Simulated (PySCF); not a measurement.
Atomic calculation for Rb²⁺

System: Rb²⁺, configuration 1s2 2s2 2p6 3s2 3p6 3d10 4s2 4p5, multiplicity 2.
Method: unrestricted HF, x2c-SVPall, spin-free X2C-1e, Gaussian nucleus (PySCF).

Input:
```python
from pyscf import gto, scf, dft, mp, cc
import basis_set_exchange as bse
mol = gto.M(atom="Rb 0 0 0", charge=2, spin=1, symmetry="D2h",
            basis=gto.basis.parse(bse.get_basis("x2c-SVPall", elements=["Rb"], fmt="nwchem", header=False)),
            nucmod="G")
mf = scf.UHF(mol).sfx2c1e()
mf.irrep_nelec = {'Ag': (6, 6), 'B1g': (1, 1), 'B2g': (1, 1), 'B3g': (1, 1), 'B1u': (3, 3), 'B2u': (3, 3), 'B3u': (3, 2)}
mf.kernel()
```

The script is an equivalent of what the driver set up; the driver computed the properties (radii, ⟨L²⟩, response) afterwards. It also set what the script leaves out: max_cycle = 50, level_shift = 0.1, guess = atom. It held the occupations shell by shell, which the script's counts by irreducible representation don't always enforce.

Hardware: 1 thread of Arm Neoverse V1, 23 GiB of memory available, shared host.

Launched within a batch (the task file carries these settings):
```bash
OMP_NUM_THREADS=1 python <driver script> TASK.json OUT
```

Log (extracts):
```
damping factor = 0
level_shift factor = 0.1
DIIS = <class 'pyscf.scf.diis.CDIIS'>
diis_start_cycle = 1
diis_space = 10
diis_damp = 0
SCF conv_tol = 1e-09
SCF conv_tol_grad = None
number electrons alpha = 18  beta = 17
irrep_nelec {'Ag': (6, 6), 'B1g': (1, 1), 'B2g': (1, 1), 'B3g': (1, 1), 'Au': (0, 0), 'B1u': (3, 3), 'B2u': (3, 3), 'B3u': (3, 2)}
alpha HOMO (B3u) = -0.854990879549112  LUMO (Ag) = -0.0173512929937822

WARN: HOMO -0.854990879549112 >= LUMO -0.854990879549112

cycle= 1 E= -2977.66175534317  delta_E= 1.13  |g|= 0.159  |ddm|= 1.33
alpha HOMO (B2u) = -1.52794941873599  LUMO (Ag) = -0.266991572340839
  HOMO = -1.49476552447  LUMO = -0.929721855349  gap/eV = 15.37562
cycle= 2 E= -2977.67588144246  delta_E= -0.0141  |g|= 0.0413  |ddm|= 0.169
alpha HOMO (B2u) = -1.51329666717473  LUMO (Ag) = -0.26384343831784
  HOMO = -1.48555254897  LUMO = -0.907249781614  gap/eV = 15.73642
cycle= 3 E= -2977.6767179317  delta_E= -0.000836  |g|= 0.0106  |ddm|= 0.0349
alpha HOMO (B2u) = -1.51175314142625  LUMO (Ag) = -0.263536940987117
  HOMO = -1.48590635211  LUMO = -0.903972222087  gap/eV = 15.83523
cycle= 4 E= -2977.67677240619  delta_E= -5.45e-05  |g|= 0.00164  |ddm|= 0.00907
alpha HOMO (B2u) = -1.5118807670298  LUMO (Ag) = -0.263639322512731
  HOMO = -1.48647309312  LUMO = -0.904022827008  gap/eV = 15.84928
cycle= 5 E= -2977.67677417172  delta_E= -1.77e-06  |g|= 0.000136  |ddm|= 0.00168
alpha HOMO (B2u) = -1.51186151304084  LUMO (Ag) = -0.263634020486599
  HOMO = -1.48646671181  LUMO = -0.903993327242  gap/eV = 15.84991
cycle= 6 E= -2977.67677418392  delta_E= -1.22e-08  |g|= 9.55e-06  |ddm|= 0.000142
alpha HOMO (B2u) = -1.51186364435329  LUMO (Ag) = -0.263635023648861
  HOMO = -1.48646958088  LUMO = -0.903996585151  gap/eV = 15.84990
cycle= 7 E= -2977.67677418398  delta_E= -5.46e-11  |g|= 6.23e-07  |ddm|= 8.94e-06
converged SCF energy = -2977.67677418398  <S^2> = 0.75513415  2S+1 = 2.0051276
```

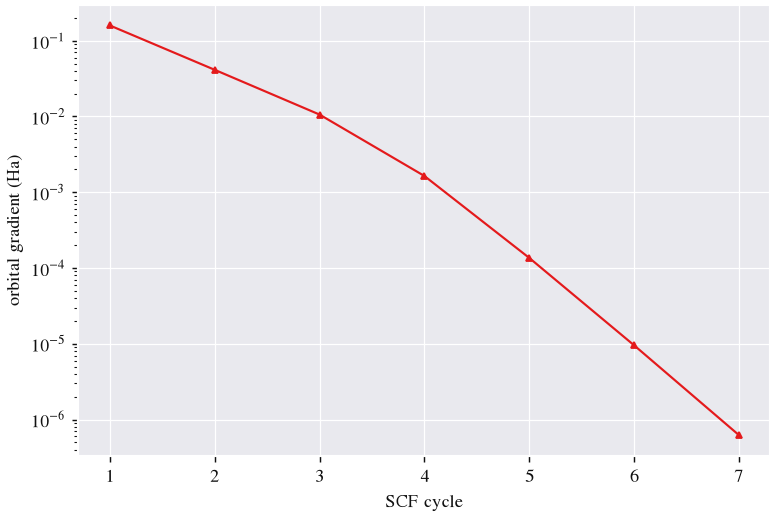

Fig. 1: Convergence: orbital gradient against the SCF cycle. The residual falls at every step. It goes from 0.16 to 6.2×10⁻⁷ in 7 steps.

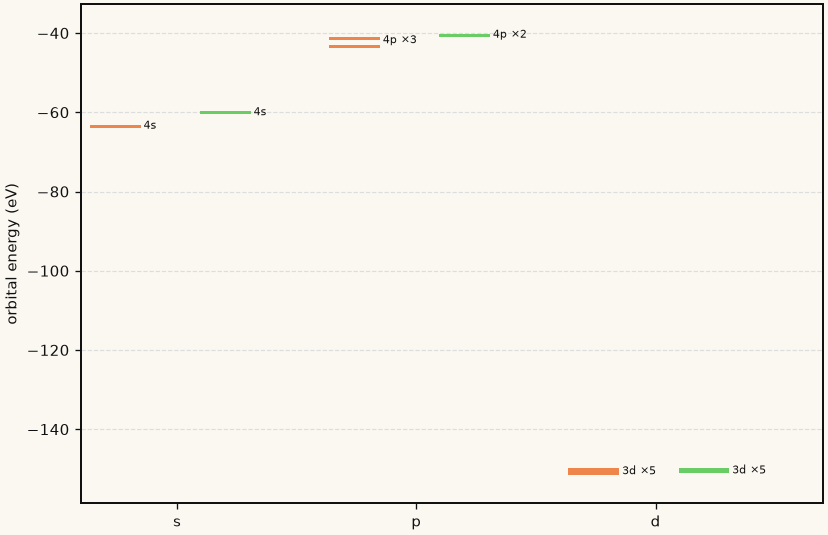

Fig. 2: Orbital energies of the mean field, from the top down to −151.0 eV, by angular momentum, α spin at the left of each column and β at the right; ×n counts the orbitals under one label. The highest filled orbital is 4p β at −40.4 eV, the lowest empty one p β at −24.6 eV.

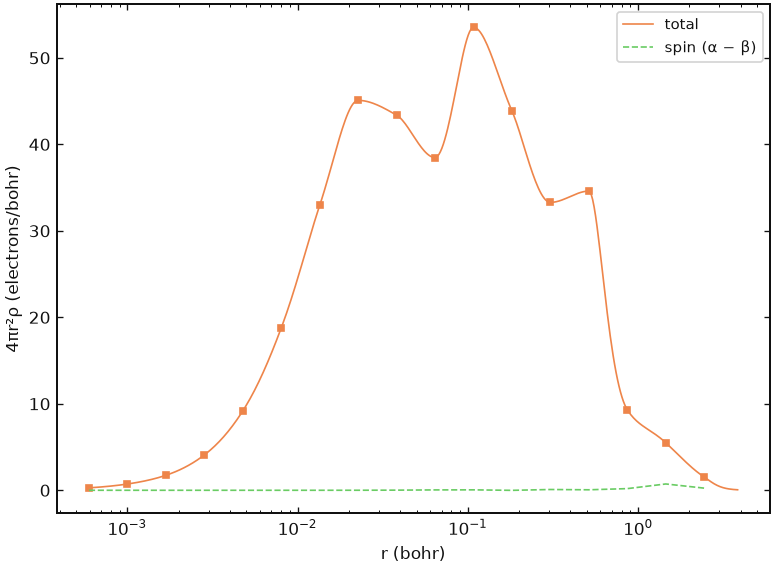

Fig. 3: Spherically averaged radial density 4πr²ρ of the mean field and its spin part; markers are the stored points, which are sparse, and the line is a monotone interpolation between them. The largest stored value is 53.5 electrons/bohr at r = 0.11 bohr. Root-mean-square radii of the shells: 2s 0.192, 3s 0.543, 3p 0.557, 3d 0.575, 4s 1.59, 4p 1.85 bohr.

Summary:

```
      quantity               value
       outcome           converged
  total energy  −2977.6768 hartree
          ⟨S²⟩               0.755
          ⟨L²⟩                2.02
SCF iterations                   7
     wall time              0.72 s
```

Notes:

Radii and densities are those of the two-component orbitals, without the picture-change correction, so the innermost s shells come out slightly too small (about 1 % for 1s near Z = 40, more for heavier atoms). Limits: level shift left on, which raises the virtual orbital energies.
